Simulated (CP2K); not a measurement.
# GeSiH4O2 (SMILES [OH][Ge][O][SiH3]) at PBE0/TZV2P-MOLOPT-PBE0-GTH (core potential)

What is the energy change on altering one bond length of GeSiH4O2 at PBE0/TZV2P-MOLOPT-PBE0-GTH (core potential)? 

Program for the calculation: CP2K 2026.2.

**1. The system as given**

GeSiH4O2: 8 atoms, total charge 0, spin state singlet. As SMILES, `[OH][Ge][O][SiH3]`. Geometry: relaxed at PBE0-D4/def2-TZVP. This is one conformer, not always the lowest.

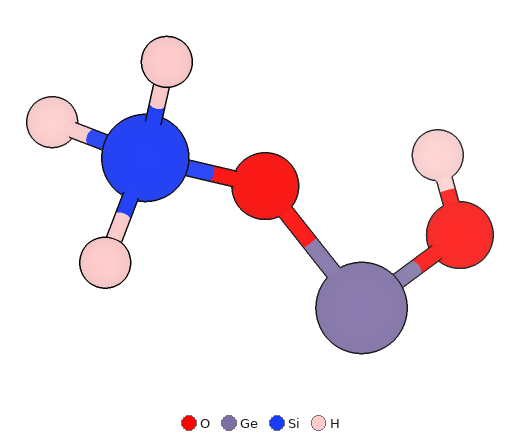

Viewed from a chosen angle; oxygen red, germanium purple, silicon blue, hydrogen pink.

**2. The energy at PBE0/TZV2P-MOLOPT-PBE0-GTH (core potential)**

molecule.xyz reads:

```xyz
8

O      1.410100     2.505300     0.149500
Ge     1.623900     0.902600    -0.581400
O      0.084300     0.200200     0.031000
Si    -0.715100    -1.229100    -0.056600
H      0.587200     2.577300     0.646600
H     -2.046000    -1.018000    -0.682500
H      0.048600    -2.214700    -0.872700
H     -0.900800    -1.780800     1.310300
```

run.inp reads:

```
&GLOBAL
  PROJECT_NAME run
  RUN_TYPE ENERGY
  PRINT_LEVEL MEDIUM
&END
&FORCE_EVAL
  METHOD QUICKSTEP
  &DFT
    BASIS_SET_FILE_NAME BASIS_MOLOPT_UZH
    BASIS_SET_FILE_NAME BASIS_ADMM_UZH
    POTENTIAL_FILE_NAME POTENTIAL_UZH
    CHARGE 0
    MULTIPLICITY 1
    &QS
      METHOD GPW
      EPS_DEFAULT 1.0E-10
    &END
    &MGRID
      CUTOFF 400
      REL_CUTOFF 50
      NGRIDS 4
    &END
    &POISSON
      PERIODIC NONE
      POISSON_SOLVER MULTIPOLE
    &END
    &SCF
      SCF_GUESS ATOMIC
      EPS_SCF 1.0E-06
      MAX_SCF 50
      &OT ON
        MINIMIZER DIIS
        PRECONDITIONER FULL_SINGLE_INVERSE
      &END
      &OUTER_SCF
        EPS_SCF 1.0E-06
        MAX_SCF 8
      &END
    &END
    &XC
      &XC_FUNCTIONAL
        &PBE
          SCALE_X 0.75
          SCALE_C 1.0
        &END
      &END
      &HF
        FRACTION 0.25
        &SCREENING
          EPS_SCHWARZ 1.0E-09
          SCREEN_ON_INITIAL_P F
        &END
        &INTERACTION_POTENTIAL
          POTENTIAL_TYPE COULOMB
        &END
        &MEMORY
          MAX_MEMORY 1050
        &END
      &END
    &END
    &AUXILIARY_DENSITY_MATRIX_METHOD
      ADMM_TYPE ADMMS
      EXCH_CORRECTION_FUNC PBEX
    &END
    &PRINT
      &MOMENTS
        PERIODIC F
        REFERENCE COM
        MAX_MOMENT 1
      &END
      &MO_CUBES
        NLUMO 1
        NHOMO -1
        WRITE_CUBE F
      &END
      &HIRSHFELD OFF
      &END
    &END
  &END
  &SUBSYS
    &CELL
      ABC [angstrom] 10.7 11.8 9.2
      PERIODIC NONE
    &END
    &TOPOLOGY
      COORD_FILE_NAME molecule.xyz
      COORD_FILE_FORMAT XYZ
      &CENTER_COORDINATES
      &END
    &END
    &KIND O
      BASIS_SET ORB TZV2P-MOLOPT-PBE0-GTH-q6
      BASIS_SET AUX_FIT admm-tzp-q6
      POTENTIAL GTH-PBE0-q6
    &END
    &KIND Ge
      BASIS_SET ORB TZV2P-MOLOPT-PBE0-GTH-q4
      BASIS_SET AUX_FIT admm-tzp-q4
      POTENTIAL GTH-PBE0-q4
    &END
    &KIND Si
      BASIS_SET ORB TZV2P-MOLOPT-PBE0-GTH-q4
      BASIS_SET AUX_FIT admm-tzp-q4
      POTENTIAL GTH-PBE0-q4
    &END
    &KIND H
      BASIS_SET ORB TZV2P-MOLOPT-PBE0-GTH-q1
      BASIS_SET AUX_FIT admm-tzp-q1
      POTENTIAL GTH-PBE0-q1
    &END
  &END
&END
```

Command:

```sh
OMP_NUM_THREADS=1 cp2k.psmp -i run.inp > run.out 2>&1
```

Standard output (excerpt; [...] marks lines left out):

```text
CP2K| version string:                                       CP2K version 2026.2
[...]
 GLOBAL| Method name                                                        CP2K
[...]
 GLOBAL| Run type                                                         ENERGY
[...]
 DFT| Spin restricted Kohn-Sham (RKS) calculation                            RKS
 DFT| Multiplicity                                                             1
[...]
 DFT| Charge                                                                   0
[...]
 FUNCTIONAL| PBE:
 QS| Method:                                                                 GPW
[...]
 QS| Density cutoff [a.u.]:                                                200.0
[...]
 QS| Relative density cutoff [a.u.]:                                        25.0
[...]
                             - Atoms:                                          8
[...]
                             - Spherical basis functions:                    172
[...]
 Number of electrons:                                                         24
[...]
     1 OT DIIS     0.80E-01    8.1     0.09691276       -40.1103239090 -4.01E+01
[...]
    31 OT DIIS     0.80E-01    5.7     0.00000088       -42.2888764445 -3.03E-10
  *** SCF run converged in    31 steps ***
[...]
  Overlap energy of the core charge distribution:               0.00000020957626
  Self energy of the core charge distribution:               -106.54792698433046
  Core Hamiltonian energy:                                     29.73752030099405
  Hartree energy:                                              45.28729549217218
  Exchange-correlation energy:                                 -8.29381711288511
  Hartree-Fock Exchange energy:                                -2.47194835003400
  Total energy:                                               -42.28887644450708
[...]
                     Mulliken Population Analysis
 #  Atom  Element  Kind  Atomic population                           Net charge
       1     O        1          6.494062                             -0.494062
       2     Ge       2          3.223291                              0.776709
       3     O        1          6.725465                             -0.725465
       4     Si       3          3.480824                              0.519176
       5     H        4          0.856493                              0.143507
       6     H        4          1.068527                             -0.068527
       7     H        4          1.081322                             -0.081322
       8     H        4          1.070016                             -0.070016
 # Total charge                             24.000000                 -0.000000
[...]
  Dipole moment [Debye]
    X= -0.1646291E+00 Y= -0.7796225E+00 Z= -0.2205105E+00  Total=      0.8267641
[...]
 HOMO - LUMO gap [eV] :    6.069608
 ENERGY| Total FORCE_EVAL ( QS ) energy [hartree]            -42.288876444507082
[...]
```

Wall time 3.4 min (1 thread of Intel Xeon at 2.70GHz, shared host); peak memory 1.1 GiB.

**3. The distorted shape, same level**

run.inp reads:

```
&GLOBAL
 PROJECT_NAME run
 RUN_TYPE ENERGY
 PRINT_LEVEL MEDIUM
&END GLOBAL

&FORCE_EVAL
 METHOD QUICKSTEP
 &DFT
  BASIS_SET_FILE_NAME BASIS_MOLOPT_UZH
  BASIS_SET_FILE_NAME BASIS_ADMM_UZH
  POTENTIAL_FILE_NAME POTENTIAL_UZH
  CHARGE 0
  MULTIPLICITY 1
  &QS
   METHOD GPW
   EPS_DEFAULT 1.0E-10
  &END QS
  &MGRID
   CUTOFF 400
   REL_CUTOFF 50
   NGRIDS 4
  &END MGRID
  &POISSON
   PERIODIC NONE
   POISSON_SOLVER MULTIPOLE
  &END POISSON
  &SCF
   SCF_GUESS ATOMIC
   EPS_SCF 1.0E-06
   MAX_SCF 150
   ADDED_MOS 10
   &DIAGONALIZATION
    ALGORITHM STANDARD
   &END DIAGONALIZATION
   &MIXING
    METHOD DIRECT_P_MIXING
    ALPHA 0.4
   &END MIXING
  &END SCF
  &XC
   &XC_FUNCTIONAL
    &PBE
     SCALE_X 0.75
     SCALE_C 1.0
    &END PBE
   &END XC_FUNCTIONAL
   &HF
    FRACTION 0.25
    &SCREENING
     EPS_SCHWARZ 1.0E-09
     SCREEN_ON_INITIAL_P F
    &END SCREENING
    &INTERACTION_POTENTIAL
     POTENTIAL_TYPE COULOMB
    &END INTERACTION_POTENTIAL
    &MEMORY
     MAX_MEMORY 1050
    &END MEMORY
   &END HF
  &END XC
  &AUXILIARY_DENSITY_MATRIX_METHOD
   ADMM_TYPE ADMMS
   EXCH_CORRECTION_FUNC PBEX
  &END AUXILIARY_DENSITY_MATRIX_METHOD
  &PRINT
   &MOMENTS
    PERIODIC F
    REFERENCE COM
    MAX_MOMENT 1
   &END MOMENTS
   &MO ON
    ENERGIES T
    OCCUPATION_NUMBERS T
    NDIGITS 6
    &EACH
     QS_SCF 0
    &END EACH
    ADD_LAST NUMERIC
   &END MO
   &HIRSHFELD OFF
   &END HIRSHFELD
  &END PRINT
 &END DFT
 &SUBSYS
  &CELL
   ABC [angstrom] 11.7 11.8 9.5
   PERIODIC NONE
  &END CELL
  &COORD
   O      2.474780     2.336426     0.650201
   Ge     2.688580     0.733726    -0.080699
   O      1.148980     0.031326     0.531701
   Si     0.349580    -1.397974     0.444101
   H      1.651880     2.408426     1.147301
   H     -2.046000    -1.018000    -0.682500
   H      1.113280    -2.383574    -0.371999
   H      0.163880    -1.949674     1.811001
  &END COORD
  &TOPOLOGY
   &CENTER_COORDINATES
   &END CENTER_COORDINATES
  &END TOPOLOGY
  &KIND O
   BASIS_SET ORB TZV2P-MOLOPT-PBE0-GTH-q6
   BASIS_SET AUX_FIT admm-tzp-q6
   POTENTIAL GTH-PBE0-q6
  &END KIND
  &KIND Ge
   BASIS_SET ORB TZV2P-MOLOPT-PBE0-GTH-q4
   BASIS_SET AUX_FIT admm-tzp-q4
   POTENTIAL GTH-PBE0-q4
  &END KIND
  &KIND Si
   BASIS_SET ORB TZV2P-MOLOPT-PBE0-GTH-q4
   BASIS_SET AUX_FIT admm-tzp-q4
   POTENTIAL GTH-PBE0-q4
  &END KIND
  &KIND H
   BASIS_SET ORB TZV2P-MOLOPT-PBE0-GTH-q1
   BASIS_SET AUX_FIT admm-tzp-q1
   POTENTIAL GTH-PBE0-q1
  &END KIND
 &END SUBSYS
&END FORCE_EVAL
```

Command:

```sh
OMP_NUM_THREADS=1 cp2k.psmp -i run.inp -o run.out
```

Standard output (excerpt; [...] marks lines left out):

```text
CP2K| version string:                                       CP2K version 2026.2
[...]
 GLOBAL| Method name                                                        CP2K
[...]
 GLOBAL| Run type                                                         ENERGY
[...]
 DFT| Spin restricted Kohn-Sham (RKS) calculation                            RKS
 DFT| Multiplicity                                                             1
[...]
 DFT| Charge                                                                   0
[...]
 FUNCTIONAL| PBE:
 QS| Method:                                                                 GPW
[...]
 QS| Density cutoff [a.u.]:                                                200.0
[...]
 QS| Relative density cutoff [a.u.]:                                        25.0
[...]
                             - Atoms:                                          8
[...]
                             - Spherical basis functions:                    172
[...]
 Number of electrons:                                                         24
[...]
     1 P_Mix/Diag. 0.40E+00    8.5     1.22283357       -39.9899943357 -4.00E+01
[...]
    18 DIIS/Diag.  0.34E-06    8.5     0.00000066       -42.1672807438 -9.17E-13
  *** SCF run converged in    18 steps ***
[...]
  Overlap energy of the core charge distribution:               0.00000019624620
  Self energy of the core charge distribution:               -106.54792698433046
  Core Hamiltonian energy:                                     29.45064827722966
  Hartree energy:                                              45.53515410773652
  Exchange-correlation energy:                                 -8.18004914750744
  Hartree-Fock Exchange energy:                                -2.42510719321670
  Total energy:                                               -42.16728074384223
[...]
  Dipole moment [Debye]
    X=  0.2019184E+01 Y= -0.7895501E+00 Z=  0.6308308E+00  Total=      2.2579726
 ENERGY| Total FORCE_EVAL ( QS ) energy [hartree]            -42.167280743842234
[...]
```

It took 2.1 min on 1 thread of Intel Xeon at 2.70GHz, shared host; peak memory 1.2 GiB.

**4. What came out**

Level: PBE0/TZV2P-MOLOPT-PBE0-GTH (core potential).

| quantity | value |
| --- | --- |
| first shape: total energy | -42.28888 Eh |
| first shape: dipole moment | 0.83 D |
| first shape: HOMO energy | -7.93 eV |
| first shape: LUMO energy | -1.86 eV |
| first shape: HOMO–LUMO gap | 6.07 eV |
| distorted shape: total energy | -42.16728 Eh |
| distorted shape: dipole moment | 2.26 D |
| distorted shape: HOMO energy | -6.77 eV |
| distorted shape: LUMO energy | -2.33 eV |
| distorted shape: HOMO–LUMO gap | 4.44 eV |
| energy change with the Si4–H6 bond stretched from 1.486 to 2.674 Å | 3.309 eV |

In words: With the Si4–H6 bond stretched from 1.486 to 2.674 Å the energy rises by 3.31 eV (319 kJ/mol). A restricted reference can't describe the breaking bond well at this length.
